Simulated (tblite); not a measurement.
## CoCl2: geometry relaxation

System: CoCl2, multiplicity 4, SMILES [Cl][Co][Cl].
Method: GFN2-xTB geometry optimisation, gas phase (tblite 0.8.0).

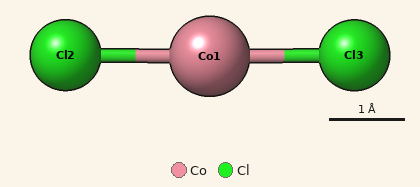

*The starting structure (ball-and-stick view, seen at a tilt; atoms are numbered from 1 in the order of the input). Sticks mark near contacts.*

Bond lengths as drawn: Cl–Co 1.93 to 1.94 Å.

Input file
```
{"job": {"kind": "relax", "xc": "GFN2-xTB", "basis": "xTB"}, "charge": 0, "multiplicity": 4}
Co     0.016400    -0.006000    -0.005100
Cl    -0.025700    -0.010100     1.924200
Cl     0.032200     0.011000    -1.944200
```

The first line tells a small driver script what to run in tblite; the rest is the geometry in Å.

Machine: 1 CPU thread, shared host.

Launched with:
```bash
OMP_NUM_THREADS=1 python <driver script> task.json out
```

Output
```
step      E/eV     max force
  0    -346.76641    0.272
  1    -346.76772    0.179
  2    -346.76907    0.069
  3    -346.76920    0.042
  4    -346.76924    0.012
  5    -346.76924    0.008
```

Trajectory as extended XYZ (Å, eV, eV/Å), 6 frames, from step=0 to step=5
```
3
Properties=species:S:1:pos:R:3:forces:R:3 step=0 energy=-346.76641
Co    0.0164   -0.0060   -0.0051   -0.0030   0.0030  -0.1400
Cl   -0.0257   -0.0101    1.9242   -0.0020  -0.0030   0.2720
Cl    0.0322    0.0110   -1.9442    0.0050  -0.0010  -0.1320
3
Properties=species:S:1:pos:R:3:forces:R:3 step=1 energy=-346.76772
Co    0.0164   -0.0060   -0.0071   -0.0050   0.0030  -0.0520
Cl   -0.0257   -0.0101    1.9280    0.0000  -0.0020   0.1790
Cl    0.0323    0.0110   -1.9461    0.0050  -0.0010  -0.1270
3
Properties=species:S:1:pos:R:3:forces:R:3 step=2 energy=-346.76907
Co    0.0162   -0.0058   -0.0097   -0.0080   0.0030   0.0580
Cl   -0.0257   -0.0102    1.9365    0.0030  -0.0020   0.0110
Cl    0.0325    0.0110   -1.9519    0.0040  -0.0010  -0.0690
3
Properties=species:S:1:pos:R:3:forces:R:3 step=3 energy=-346.76920
Co    0.0160   -0.0058   -0.0093   -0.0070   0.0030   0.0410
Cl   -0.0257   -0.0103    1.9380    0.0040  -0.0020  -0.0080
Cl    0.0326    0.0110   -1.9539    0.0040  -0.0010  -0.0330
3
Properties=species:S:1:pos:R:3:forces:R:3 step=4 energy=-346.76924
Co    0.0158   -0.0057   -0.0085   -0.0070   0.0030   0.0090
Cl   -0.0256   -0.0103    1.9385    0.0040  -0.0020  -0.0060
Cl    0.0327    0.0109   -1.9551    0.0030  -0.0020  -0.0030
3
Properties=species:S:1:pos:R:3:forces:R:3 step=5 energy=-346.76924
Co    0.0157   -0.0056   -0.0083   -0.0070   0.0030   0.0000
Cl   -0.0255   -0.0104    1.9384    0.0030  -0.0020  -0.0010
Cl    0.0328    0.0109   -1.9552    0.0030  -0.0020   0.0010
```

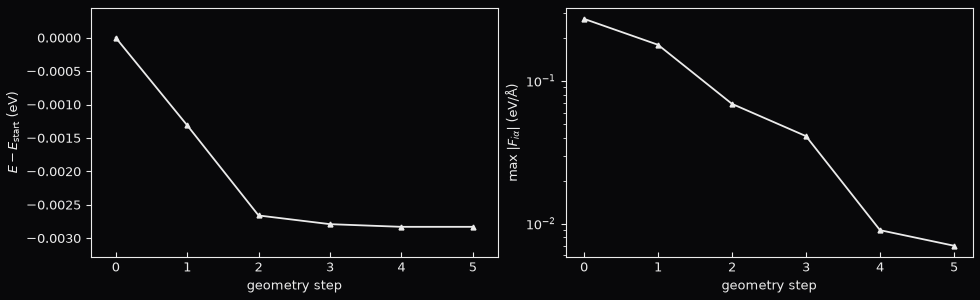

*Progress of the relaxation, step by step (steps are counted from 0).*

The atom that moves furthest after the best rigid fit is Cl2 (0.014 Å). Largest moves by element: Cl 0.014 Å, Co 0.003 Å. Among the contacts that change: Co1–Cl2 1.930 → 1.947 Å, Co1–Cl3 1.939 → 1.947 Å. After 5 geometry steps the energy has fallen by 0.003 eV. The largest force component goes from 0.27 to 0.007 eV/Å. (Atoms are counted from 1 in the order of the input.)

Results in brief

```tsv
quantity	value
outcome	converged
total energy	−346.7692 eV
peak memory	0.18 GiB
```

The GFN2-xTB geometry optimisation behind this (3 atoms in its input) needed 0.02 s on one thread of Arm Neoverse V1. The machine was shared with other jobs.
